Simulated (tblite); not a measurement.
Geometry relaxation, with input and output: Si₂PH₆ (charge +1)

The run: geometry relaxation of Si₂PH₆, charge +1. Method and program: GFN2-xTB geometry optimisation, gas phase (tblite 0.8.0).

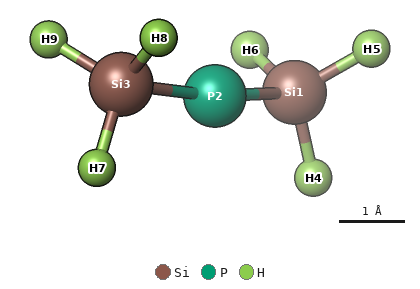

**Figure 1.** The structure as given in the input (ball-and-stick view, seen at a tilt; atoms are numbered from 1 in the order of the input). Bond lengths as drawn: H–Si 1.41 to 1.44 Å and P–Si 2.17 to 2.19 Å.

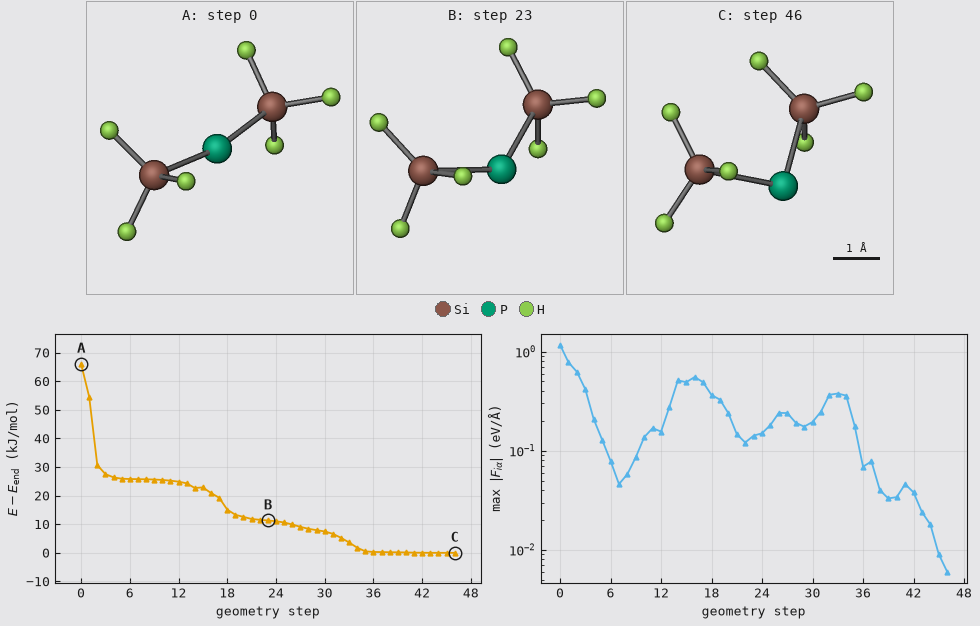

**Figure 2.** Frames of the relaxation (ball-and-stick view, seen at a tilt) above the curves, on which the letters mark them (steps are counted from 0).

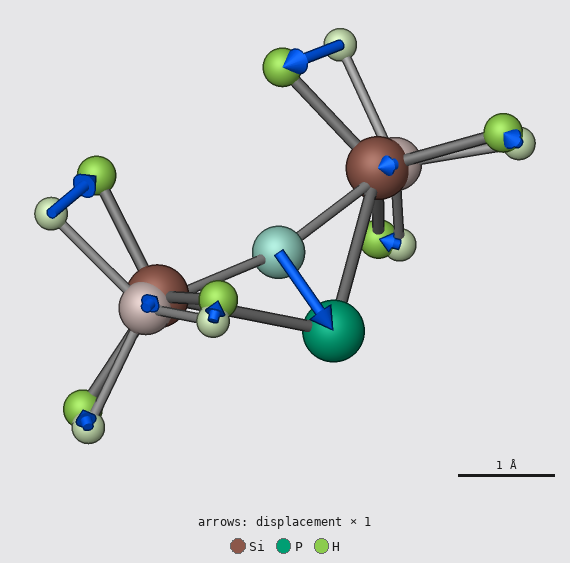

**Figure 3.** Start (faint) and end (solid) with the displacements as blue arrows, at true length (ball-and-stick view, seen at a tilt). The two geometries are laid on each other by the best rigid fit. Over 46 geometry steps the energy falls by 66.1 kJ/mol. Largest force component: 1.2 eV/Å at the start, 0.006 eV/Å at the end. P2 moves most after the best rigid fit: 1.01 Å. By element the largest moves are P 1.01 Å, H 0.92 Å, Si 0.25 Å. Among the contacts that change: P2–Si3 2.171 → 2.302 Å, Si1–P2 2.188 → 2.301 Å, Si1–H5 1.408 → 1.463 Å, Si3–H8 1.424 → 1.463 Å. Among the angles that change: Si1–P2–Si3 169.9° → 114.0°, P2–Si1–H5 109.9° → 98.7°, P2–Si1–H4 109.9° → 99.7°. (Atoms are counted from 1 in the order of the input.)

The input that produced these results follows, with the program's output.

## Input file
```
{"job": {"kind": "relax", "xc": "GFN2-xTB", "basis": "xTB"}, "charge": 1, "multiplicity": 1}
Si    -0.650851    -1.976402     2.999649
P     -0.697677    -0.462852     1.420443
Si    -0.422677     1.169531     0.016308
H     -0.770430    -3.284584     2.426629
H     -1.709360    -1.759938     3.902020
H      0.599736    -1.919644     3.707740
H     -0.511461     0.670192    -1.326240
H     -1.447829     2.134202     0.230055
H      0.836406     1.774819     0.227288
```

The first line tells a small driver script what to run in tblite; the rest is the geometry in Å.

Command:
```bash
OMP_NUM_THREADS=1 python <driver script> task.json out
```

## Log
```
step      E/eV     max force
  0    -232.17358    1.387
  1    -232.29348    1.071
  2    -232.54105    0.820
  3    -232.57357    0.552
  4    -232.58542    0.256
  5    -232.59023    0.131
  6    -232.59133    0.085
  7    -232.59188    0.054
  8    -232.59236    0.065
  9    -232.59318    0.110
 10    -232.59474    0.186
 11    -232.59732    0.232
 12    -232.60089    0.212
 13    -232.60684    0.314
 14    -232.62389    0.531
 15    -232.62171    0.514
 16    -232.64207    0.630
 17    -232.65907    0.588
 18    -232.70218    0.513
 19    -232.72096    0.361
 20    -232.72872    0.254
 21    -232.73620    0.188
 22    -232.73917    0.142
 23    -232.74168    0.176
 24    -232.74434    0.189
 25    -232.74889    0.255
 26    -232.75607    0.324
 27    -232.76471    0.283
 28    -232.77188    0.210
 29    -232.77672    0.212
 30    -232.78141    0.226
 31    -232.78993    0.301
 32    -232.80432    0.414
 33    -232.82126    0.469
 34    -232.84024    0.401
 35    -232.85355    0.193
 36    -232.85576    0.076
 37    -232.85612    0.084
 38    -232.85676    0.055
 39    -232.85701    0.044
 40    -232.85745    0.045
 41    -232.85826    0.061
 42    -232.85854    0.046
 43    -232.85879    0.031
 44    -232.85886    0.025
 45    -232.85889    0.013
 46    -232.85890    0.008
```

## Trajectory as extended XYZ (Å, eV, eV/Å), 24 of the 47 frames kept, from step=0 to step=46
```
9
Properties=species:S:1:pos:R:3:forces:R:3 step=0 energy=-232.17358
Si   -0.6509   -1.9764    2.9996    0.6310  -0.9460   0.5420
P    -0.6977   -0.4629    1.4204   -0.2720  -0.3190   0.0790
Si   -0.4227    1.1695    0.0163   -0.0760   0.7210  -1.0550
H    -0.7704   -3.2846    2.4266   -0.1030  -0.5220  -0.5940
H    -1.7094   -1.7599    3.9020   -1.1110   0.4710   0.6840
H     0.5997   -1.9196    3.7077    0.6420   0.2780   0.1470
H    -0.5115    0.6702   -1.3262   -0.0770  -0.5020  -0.5200
H    -1.4478    2.1342    0.2301   -0.8070   0.4740   0.3490
H     0.8364    1.7748    0.2273    1.1720   0.3450   0.3690
9
Properties=species:S:1:pos:R:3:forces:R:3 step=2 energy=-232.54105
Si   -0.6261   -2.0434    3.0551   -0.4340  -0.3040   0.6260
P    -0.7177   -0.4814    1.4212   -0.1040   0.0270  -0.1300
Si   -0.4185    1.2319   -0.0513    0.2490   0.6010  -0.0720
H    -0.7782   -3.3242    2.3810   -0.0200  -0.0630  -0.2080
H    -1.7741   -1.7280    3.9370    0.1990   0.0550  -0.2570
H     0.6524   -1.8981    3.7208    0.2990   0.1360   0.0560
H    -0.5175    0.6304   -1.3686   -0.0250  -0.2090  -0.1280
H    -1.5041    2.1650    0.2558   -0.0420  -0.0940   0.0830
H     0.9098    1.7931    0.2529   -0.1210  -0.1490   0.0310
9
Properties=species:S:1:pos:R:3:forces:R:3 step=4 energy=-232.58542
Si   -0.6320   -2.0752    3.0936   -0.1140  -0.0950   0.2080
P    -0.7277   -0.4864    1.4169   -0.0450   0.0350  -0.0780
Si   -0.4092    1.2715   -0.0758    0.0740   0.1400  -0.0140
H    -0.7810   -3.3366    2.3606    0.0090   0.1070  -0.0150
H    -1.7865   -1.7164    3.9386    0.1730  -0.0010  -0.1650
H     0.6767   -1.8868    3.7255   -0.0380   0.0400  -0.0550
H    -0.5200    0.6121   -1.3829    0.0140   0.0080   0.1440
H    -1.5214    2.1700    0.2662    0.0980  -0.1270   0.0010
H     0.9270    1.7932    0.2613   -0.1700  -0.1050  -0.0270
9
Properties=species:S:1:pos:R:3:forces:R:3 step=6 energy=-232.59133
Si   -0.6358   -2.0821    3.1044    0.0790  -0.0250  -0.0190
P    -0.7307   -0.4853    1.4131   -0.0380   0.0000  -0.0300
Si   -0.4060    1.2797   -0.0785   -0.0230  -0.0440  -0.0010
H    -0.7808   -3.3324    2.3584    0.0010   0.0470  -0.0250
H    -1.7810   -1.7151    3.9323   -0.0270   0.0480  -0.0050
H     0.6765   -1.8840    3.7231   -0.0270   0.0310  -0.0330
H    -0.5194    0.6112   -1.3770    0.0130  -0.0030   0.0790
H    -1.5184    2.1646    0.2672    0.0070  -0.0340   0.0220
H     0.9215    1.7887    0.2609    0.0150  -0.0190   0.0120
9
Properties=species:S:1:pos:R:3:forces:R:3 step=8 energy=-232.59236
Si   -0.6331   -2.0836    3.1049   -0.0090   0.0400  -0.0320
P    -0.7335   -0.4851    1.4105   -0.0420  -0.0260  -0.0080
Si   -0.4064    1.2781   -0.0775    0.0060  -0.0280   0.0580
H    -0.7807   -3.3285    2.3565   -0.0010  -0.0040  -0.0490
H    -1.7804   -1.7123    3.9299   -0.0100   0.0380  -0.0120
H     0.6749   -1.8817    3.7208    0.0460   0.0360   0.0030
H    -0.5185    0.6108   -1.3711    0.0050  -0.0430  -0.0070
H    -1.5170    2.1612    0.2686   -0.0270  -0.0030   0.0310
H     0.9205    1.7864    0.2613    0.0340  -0.0080   0.0160
9
Properties=species:S:1:pos:R:3:forces:R:3 step=10 energy=-232.59474
Si   -0.6269   -2.0838    3.1035   -0.1370   0.1230  -0.0220
P    -0.7467   -0.4884    1.4032   -0.0620  -0.0720   0.0280
Si   -0.4065    1.2723   -0.0695    0.0640   0.0270   0.1040
H    -0.7805   -3.3201    2.3449    0.0050  -0.0350  -0.0420
H    -1.7811   -1.6999    3.9228    0.0700  -0.0030  -0.0550
H     0.6778   -1.8709    3.7153    0.0930   0.0230   0.0330
H    -0.5157    0.6037   -1.3580   -0.0050  -0.0730  -0.0890
H    -1.5179    2.1528    0.2767   -0.0360   0.0150   0.0320
H     0.9234    1.7797    0.2648    0.0080  -0.0050   0.0110
9
Properties=species:S:1:pos:R:3:forces:R:3 step=12 energy=-232.60089
Si   -0.6166   -2.0733    3.0943   -0.1230   0.1560  -0.0250
P    -0.7909   -0.5048    1.3849   -0.1540  -0.1350   0.0510
Si   -0.4025    1.2549   -0.0388    0.1110   0.0940   0.0180
H    -0.7792   -3.2969    2.3097    0.0280  -0.0010   0.0460
H    -1.7783   -1.6646    3.8991    0.1340  -0.0620  -0.0670
H     0.6904   -1.8387    3.7012    0.0260  -0.0380   0.0290
H    -0.5076    0.5786   -1.3251   -0.0120  -0.0510  -0.0970
H    -1.5226    2.1294    0.3024    0.0000   0.0130   0.0270
H     0.9332    1.7607    0.2761   -0.0090   0.0240   0.0180
9
Properties=species:S:1:pos:R:3:forces:R:3 step=14 energy=-232.62389
Si   -0.5846   -2.0141    3.0493    0.2920   0.1050  -0.1520
P    -0.9699   -0.5789    1.3241   -0.5130  -0.1190  -0.0680
Si   -0.3786    1.1953    0.0736    0.1000   0.0860  -0.2650
H    -0.7703   -3.2096    2.1943    0.1010   0.1160   0.3570
H    -1.7539   -1.5462    3.8087    0.0810  -0.1450   0.0440
H     0.7316   -1.7308    3.6523   -0.2410  -0.2260  -0.0160
H    -0.4796    0.4870   -1.2130   -0.0200   0.0800   0.0260
H    -1.5356    2.0456    0.3966    0.1580  -0.0380  -0.0080
H     0.9667    1.6969    0.3181    0.0410   0.1410   0.0820
9
Properties=species:S:1:pos:R:3:forces:R:3 step=16 energy=-232.64207
Si   -0.5788   -1.9827    3.0225    0.4300  -0.1460   0.0600
P    -1.0121   -0.5968    1.3171   -0.5550   0.0720  -0.2890
Si   -0.3716    1.1776    0.0973    0.0280   0.0880  -0.3780
H    -0.7646   -3.1928    2.1919    0.0940   0.0760   0.3070
H    -1.7402   -1.5370    3.7935   -0.0500  -0.0850   0.1160
H     0.7298   -1.7235    3.6454   -0.1860  -0.1860  -0.0220
H    -0.4757    0.4762   -1.1990   -0.0130   0.1040   0.0960
H    -1.5304    2.0326    0.4093    0.1730  -0.0500  -0.0050
H     0.9694    1.6918    0.3257    0.0780   0.1280   0.1160
9
Properties=species:S:1:pos:R:3:forces:R:3 step=18 energy=-232.70218
Si   -0.5671   -1.9664    3.0148    0.0760  -0.0980  -0.0190
P    -1.0714   -0.5963    1.3026   -0.2920   0.2100  -0.3650
Si   -0.3582    1.1981    0.0581   -0.0730  -0.2180  -0.0330
H    -0.7491   -3.2025    2.2533    0.0460  -0.0910   0.0440
H    -1.7246   -1.5757    3.8084   -0.1520   0.0180   0.1640
H     0.7147   -1.7645    3.6568    0.2330  -0.0030   0.1060
H    -0.4827    0.4909   -1.2272    0.0300   0.1000   0.0580
H    -1.5083    2.0434    0.3987    0.0860   0.0360  -0.0180
H     0.9724    1.7183    0.3385    0.0450   0.0470   0.0630
9
Properties=species:S:1:pos:R:3:forces:R:3 step=20 energy=-232.72872
Si   -0.5476   -1.9334    2.9867   -0.1720   0.0260   0.0170
P    -1.1811   -0.6106    1.2594   -0.0170   0.1450  -0.1900
Si   -0.3457    1.1792    0.0690   -0.0330  -0.1630   0.1690
H    -0.7322   -3.1862    2.2649    0.0370  -0.1720  -0.0410
H    -1.7105   -1.5662    3.7977   -0.0470   0.0070   0.1070
H     0.7259   -1.7597    3.6526    0.2390   0.0800   0.0330
H    -0.4769    0.4776   -1.2102    0.0460   0.0680  -0.0760
H    -1.4910    2.0268    0.4193    0.0710   0.0910  -0.0490
H     0.9850    1.7178    0.3644   -0.1230  -0.0820   0.0300
9
Properties=species:S:1:pos:R:3:forces:R:3 step=22 energy=-232.73917
Si   -0.5488   -1.9246    2.9789   -0.0700   0.0110   0.0930
P    -1.2052   -0.6041    1.2378   -0.0220  -0.0850   0.0290
Si   -0.3469    1.1605    0.0825    0.0380   0.0380   0.0690
H    -0.7259   -3.1913    2.2666    0.0450  -0.0460   0.0030
H    -1.7118   -1.5637    3.8038    0.0500  -0.0110   0.0240
H     0.7387   -1.7543    3.6517   -0.0240   0.0710  -0.1210
H    -0.4721    0.4821   -1.2081    0.0350   0.0340  -0.1080
H    -1.4809    2.0285    0.4194    0.0390   0.0840  -0.0380
H     0.9788    1.7123    0.3712   -0.0910  -0.0960   0.0480
9
Properties=species:S:1:pos:R:3:forces:R:3 step=24 energy=-232.74434
Si   -0.5562   -1.9264    2.9863    0.0360  -0.0700  -0.0160
P    -1.2098   -0.6025    1.2316   -0.0300  -0.1500   0.1000
Si   -0.3471    1.1585    0.0835   -0.0940  -0.0200  -0.1030
H    -0.7196   -3.2032    2.2757    0.0410   0.0670   0.0470
H    -1.7117   -1.5708    3.8162    0.0050   0.0080   0.0460
H     0.7423   -1.7532    3.6458   -0.0950   0.0750  -0.1450
H    -0.4687    0.4938   -1.2220    0.0390   0.0690   0.0100
H    -1.4719    2.0419    0.4103    0.0170   0.0610  -0.0250
H     0.9685    1.7073    0.3765    0.0790  -0.0420   0.0860
9
Properties=species:S:1:pos:R:3:forces:R:3 step=26 energy=-232.75607
Si   -0.5699   -1.9302    2.9981    0.1320  -0.1190  -0.1990
P    -1.2436   -0.6225    1.2218    0.0150  -0.0750   0.0870
Si   -0.3539    1.1488    0.0848   -0.1980  -0.0890  -0.2410
H    -0.6981   -3.2189    2.2941    0.0030   0.1290   0.0760
H    -1.7067   -1.5781    3.8428   -0.0750   0.0210   0.0910
H     0.7458   -1.7328    3.6116   -0.0820   0.0950  -0.1050
H    -0.4540    0.5201   -1.2485    0.0310   0.0910   0.1710
H    -1.4494    2.0743    0.3946   -0.0100  -0.0090  -0.0040
H     0.9556    1.6846    0.4045    0.1850  -0.0440   0.1220
9
Properties=species:S:1:pos:R:3:forces:R:3 step=28 energy=-232.77188
Si   -0.5793   -1.9295    2.9951    0.0720   0.0480  -0.1920
P    -1.3134   -0.6700    1.2071    0.0790   0.1140  -0.0110
Si   -0.3706    1.1190    0.1008   -0.0540   0.0290  -0.1420
H    -0.6671   -3.2160    2.2988   -0.0480  -0.0230   0.0530
H    -1.6961   -1.5632    3.8653   -0.0290  -0.0380   0.0550
H     0.7497   -1.6716    3.5414   -0.0110   0.0990  -0.0320
H    -0.4250    0.5447   -1.2535   -0.0130   0.0130   0.1340
H    -1.4214    2.1025    0.3892   -0.0350  -0.0930   0.0140
H     0.9491    1.6295    0.4596    0.0400  -0.1480   0.1200
9
Properties=species:S:1:pos:R:3:forces:R:3 step=30 energy=-232.78141
Si   -0.5768   -1.9149    2.9728   -0.0580   0.1520  -0.0180
P    -1.3607   -0.6971    1.1940    0.0700   0.1950  -0.0760
Si   -0.3813    1.0937    0.1216    0.1030   0.1410   0.0590
H    -0.6537   -3.2017    2.2883   -0.0510  -0.1380   0.0360
H    -1.6858   -1.5417    3.8653    0.0810  -0.1000  -0.0360
H     0.7517   -1.6156    3.4915    0.0360   0.0890  -0.0120
H    -0.4061    0.5470   -1.2298   -0.0420  -0.0920  -0.1020
H    -1.4102    2.0982    0.3989   -0.0800  -0.0650   0.0290
H     0.9488    1.5775    0.5012   -0.0580  -0.1820   0.1210
9
Properties=species:S:1:pos:R:3:forces:R:3 step=32 energy=-232.80432
Si   -0.5765   -1.8691    2.9165   -0.1150   0.0830   0.2300
P    -1.4699   -0.7348    1.1492    0.0370   0.2040  -0.0900
Si   -0.4009    1.0477    0.1638    0.2770   0.1780   0.2420
H    -0.6223   -3.1909    2.2853   -0.0330  -0.0240   0.1020
H    -1.6543   -1.5136    3.8776    0.2450  -0.1600  -0.2250
H     0.7587   -1.4721    3.3650   -0.0660   0.0330  -0.0620
H    -0.3637    0.5571   -1.1942   -0.0600  -0.1830  -0.3670
H    -1.3853    2.0919    0.4159   -0.1550   0.0280   0.0530
H     0.9400    1.4290    0.6247   -0.1310  -0.1590   0.1160
9
Properties=species:S:1:pos:R:3:forces:R:3 step=34 energy=-232.84024
Si   -0.5789   -1.8121    2.8531   -0.0420  -0.1370   0.2590
P    -1.5728   -0.7462    1.0948   -0.0350   0.0680  -0.0330
Si   -0.4105    1.0190    0.2006    0.3600  -0.0290   0.1750
H    -0.5922   -3.1852    2.3124    0.0000   0.2060   0.1170
H    -1.5978   -1.5114    3.8880    0.1830  -0.0940  -0.2430
H     0.7490   -1.2953    3.2029   -0.1060  -0.0350  -0.0830
H    -0.3208    0.5695   -1.1729   -0.0300  -0.1140  -0.3020
H    -1.3673    2.0834    0.4311   -0.1690   0.1680   0.0700
H     0.9173    1.2237    0.7939   -0.1620  -0.0340   0.0390
9
Properties=species:S:1:pos:R:3:forces:R:3 step=36 energy=-232.85576
Si   -0.5838   -1.8123    2.8551    0.0490  -0.0550  -0.0140
P    -1.5795   -0.7327    1.0856   -0.0390  -0.0140   0.0130
Si   -0.3984    1.0274    0.1942   -0.0020  -0.0580  -0.0390
H    -0.5865   -3.1853    2.3438    0.0040   0.0610   0.0150
H    -1.5756   -1.5341    3.8905   -0.0690   0.0060   0.0130
H     0.7341   -1.2636    3.1616    0.0290   0.0010  -0.0330
H    -0.3163    0.5780   -1.1938   -0.0110  -0.0120  -0.0380
H    -1.3687    2.0951    0.4272    0.0090   0.0240   0.0290
H     0.9005    1.1729    0.8396    0.0300   0.0460   0.0530
9
Properties=species:S:1:pos:R:3:forces:R:3 step=38 energy=-232.85676
Si   -0.5828   -1.8092    2.8518   -0.0030   0.0000   0.0010
P    -1.5983   -0.7398    1.0803    0.0300   0.0170   0.0270
Si   -0.3986    1.0205    0.1974   -0.0280  -0.0360  -0.0300
H    -0.5804   -3.1820    2.3471    0.0030   0.0210   0.0000
H    -1.5727   -1.5323    3.8924   -0.0380   0.0000  -0.0150
H     0.7346   -1.2528    3.1478    0.0210   0.0050  -0.0360
H    -0.3118    0.5801   -1.1947   -0.0100  -0.0090  -0.0020
H    -1.3629    2.0981    0.4289    0.0400  -0.0240   0.0230
H     0.8987    1.1626    0.8529   -0.0160   0.0260   0.0310
9
Properties=species:S:1:pos:R:3:forces:R:3 step=40 energy=-232.85745
Si   -0.5818   -1.8080    2.8506   -0.0040   0.0340   0.0300
P    -1.5972   -0.7409    1.0822   -0.0080   0.0060   0.0100
Si   -0.4003    1.0156    0.1998    0.0170  -0.0090  -0.0090
H    -0.5802   -3.1778    2.3437    0.0060  -0.0170  -0.0050
H    -1.5743   -1.5291    3.8895   -0.0220  -0.0060  -0.0190
H     0.7347   -1.2467    3.1403    0.0220  -0.0020  -0.0250
H    -0.3109    0.5784   -1.1915   -0.0100  -0.0190  -0.0300
H    -1.3607    2.0950    0.4320    0.0230  -0.0100   0.0250
H     0.8966    1.1587    0.8573   -0.0230   0.0240   0.0240
9
Properties=species:S:1:pos:R:3:forces:R:3 step=42 energy=-232.85854
Si   -0.5794   -1.7977    2.8459   -0.0380   0.0260   0.0040
P    -1.6146   -0.7454    1.0796   -0.0050  -0.0030   0.0060
Si   -0.4005    1.0004    0.2056    0.0220   0.0300  -0.0040
H    -0.5738   -3.1685    2.3432    0.0100  -0.0320  -0.0060
H    -1.5743   -1.5244    3.8832   -0.0070  -0.0020   0.0010
H     0.7366   -1.2254    3.1111    0.0310   0.0040  -0.0020
H    -0.3067    0.5751   -1.1891   -0.0030  -0.0210  -0.0180
H    -1.3490    2.0893    0.4422    0.0080  -0.0090   0.0170
H     0.8874    1.1420    0.8822   -0.0190   0.0070   0.0030
9
Properties=species:S:1:pos:R:3:forces:R:3 step=44 energy=-232.85886
Si   -0.5801   -1.7969    2.8483   -0.0140  -0.0100  -0.0180
P    -1.6130   -0.7431    1.0817    0.0040   0.0010  -0.0010
Si   -0.3982    1.0019    0.2011   -0.0010   0.0040  -0.0020
H    -0.5734   -3.1698    2.3445    0.0060   0.0080   0.0050
H    -1.5784   -1.5262    3.8825   -0.0040   0.0020   0.0090
H     0.7395   -1.2292    3.1114    0.0070   0.0010   0.0000
H    -0.3089    0.5724   -1.1932    0.0020  -0.0100  -0.0010
H    -1.3468    2.0882    0.4450   -0.0050   0.0030   0.0090
H     0.8853    1.1481    0.8827    0.0050   0.0010   0.0000
9
Properties=species:S:1:pos:R:3:forces:R:3 step=46 energy=-232.85890
Si   -0.5805   -1.7979    2.8485   -0.0040  -0.0010   0.0000
P    -1.6101   -0.7417    1.0826    0.0030   0.0030  -0.0050
Si   -0.3975    1.0041    0.1995   -0.0060  -0.0040   0.0010
H    -0.5743   -3.1704    2.3442    0.0050   0.0030   0.0030
H    -1.5798   -1.5266    3.8824    0.0020   0.0010   0.0000
H     0.7403   -1.2331    3.1157   -0.0050  -0.0030  -0.0030
H    -0.3103    0.5706   -1.1940    0.0020  -0.0060   0.0010
H    -1.3485    2.0878    0.4456   -0.0020   0.0050   0.0050
H     0.8866    1.1525    0.8794    0.0060   0.0020  -0.0010
```

## Key numbers

| quantity | value |
| --- | --- |
| outcome | converged |
| total energy | −232.8589 eV |
| hardware | 1 CPU thread, shared host |
| wall time | 0.94 s |
| peak memory | 0.18 GiB |

Hardware: one thread of Arm Neoverse V1. The machine was shared with other jobs.
